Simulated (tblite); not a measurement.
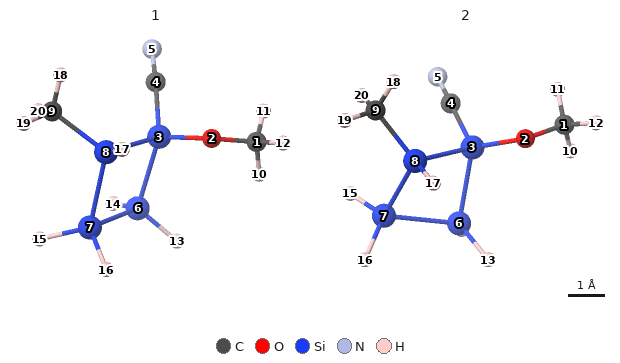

Two geometries of C₃H₁₁NOSi₄, drawn at one scale. One is the start of a relaxation, the other its converged end. The picture is a ball-and-stick view, seen at a tilt.

Method: tblite 0.8.0, GFN2-xTB geometry optimisation, gas phase. 

**Which of the two is the end point?**

Structure 1 is the relaxed one. After 186 geometry steps the energy has fallen by 0.712 eV. The atom that moves furthest after the best rigid fit is H15 (1.78 Å). Largest moves by element: H 1.78 Å, N 1.06 Å, Si 0.78 Å, C 0.74 Å, O 0.12 Å. Among the contacts that change: Si7–Si8 2.291 → 2.379 Å, Si3–Si6 2.284 → 2.367 Å, Si8–C9 1.824 → 1.903 Å, Si3–Si8 2.285 → 2.352 Å. Bond angles that change, for instance: C4–Si3–Si8 110.2° → 123.3°, H15–Si7–H16 113.9° → 102.6°, H13–Si6–H14 112.4° → 102.6°. Groups turn about Si3–Si6 by about 40°, Si3–Si8 by about 40°, Si7–Si8 by about 40°. Cost: 2.1 s on 1 thread of Arm Neoverse V2 (shared host).
